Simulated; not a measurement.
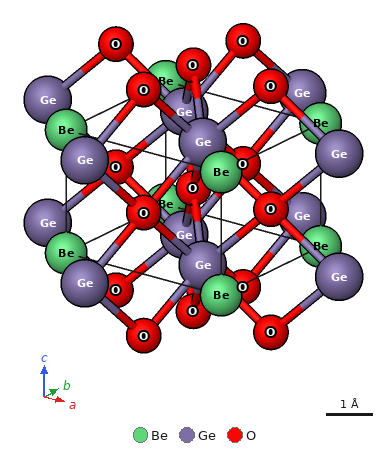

Starting structure of crystalline BeGe2O3 (built on the YB2Ru3-191 type type). The picture is a ball-and-stick view of the cell of the calculation, seen slightly off an axis.

These are results of an electronic-structure code, DFT, r2SCAN+rVV10, plane waves, PAW, not measurements.

Input
```yaml
crystal:
  lattice:
    - [5.6011401519, 0.0, 0.0]
    - [-2.800570076, 4.8507296617, 0.0]
    - [0.0, 0.0, 2.746003857]
  atoms:
    - { symbol: Be, position: [0.0, 0.0, 0.0] }
    - { symbol: Ge, position: [0.3333333333, 0.6666666667, 0.0] }
    - { symbol: Ge, position: [0.6666666667, 0.3333333333, 0.0] }
    - { symbol: O, position: [0.5, 0.0, 0.5] }
    - { symbol: O, position: [0.0, 0.5, 0.5] }
    - { symbol: O, position: [0.5, 0.5, 0.5] }
kpoints:
  mp_grid: { grid: [6, 6, 8] }
hamiltonian:
  xc: r2scan
  dispersion: rvv10
scf:
  occupations: { method: fermi_dirac, width: 0.03 }
relax:
  f_tol: 0.01
  cell: {}
  max_steps: 120
```

Run as
```bash
dft run input.yaml --threads 2 --pin off --max-ram 2211MiB --backend cpu --events-out ev --progress --plain --runs-dir out
```

Where does the relaxation end?

Answer. After 2 accepted moves (3 points after the start) the energy has fallen by 2.0 meV per cell of the calculation. All forces vanish by symmetry, so only the cell relaxes. Pressure: 0.13 GPa at the start and 0.03 GPa at the end. The SCF was repeated once at an unchanged geometry on a basis and grid sized afresh for the cell, which shifted the energy by 0.1 meV per cell of the calculation at most. No atom moves by more than 0.005 Å relative to the cell. The drawn cell changes as follows: a = b 5.601 → 5.625 Å (+0.4 %), c 2.746 → 2.733 Å (−0.5 %); the volume changes by +0.4 %. The space group stays P6/mmm (No. 191). The run took 44 s on 2 threads of Arm Neoverse N1, with other jobs on the host, peak memory 0.68 GiB.

Final geometry:

```
CELL_PARAMETERS angstrom
5.62456 0.00000 0.00000
-2.81228 4.87101 0.00000
0.00000 0.00000 2.73349
ATOMIC_POSITIONS crystal
Be 0.00000 0.00000 0.00000
Ge 0.33333 0.66667 0.00000
Ge 0.66667 0.33333 0.00000
O 0.50000 0.00000 0.50000
O 0.00000 0.50000 0.50000
O 0.50000 0.50000 0.50000
```
